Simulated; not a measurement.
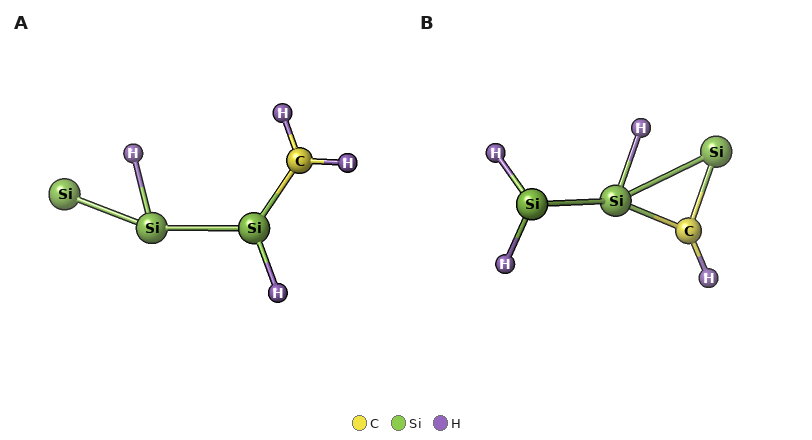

2 stationary structures of one formula. Geometries: PBE0-D4/def2-TZVP. Electronic energies: RHF-CCSD(T) (frozen core)/def2-TZVPP, without zero-point energy. No frequency run is at hand to confirm each as a minimum. Each is one conformer, not always the lowest.

> Which structure is the most stable?

B is lowest (C1); A lies 11.9 kcal/mol above it (Cs).

Cost: two timed runs behind this (CCSD(T)/def2-TZVPP; inputs of 8 atoms) took 81 s of wall time each, on 2 threads of Intel Xeon Platinum 8259CL. The hosts were shared, so the times are rough. The program was a development build.
